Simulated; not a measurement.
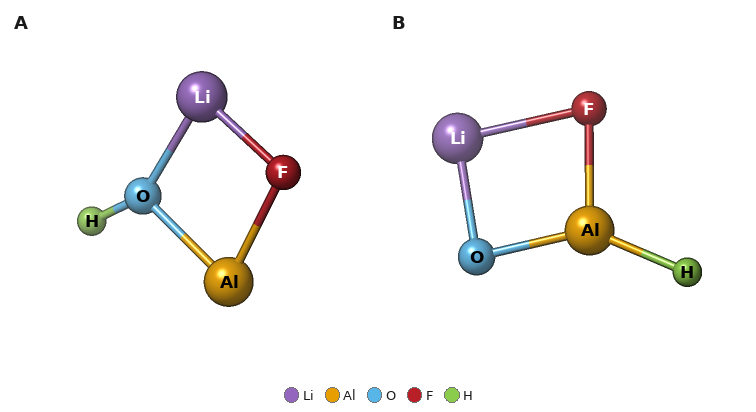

2 stationary structures of one formula. Geometries: PBE-D4/def2-SVP. Electronic energies: PBE-D4/def2-SVP, without zero-point energy. No frequency run is at hand to confirm each as a minimum.

> Which is lowest in energy, and by how much?

A is lowest (Cs); B lies 0.309 eV above it (Cs).

Timing: of two timed runs behind this (inputs of 5 atoms), the shorter took 29 s of wall time and the longer 37 s, on 2 threads of Arm Neoverse V1. The hosts were shared with other jobs. The program was a development build.
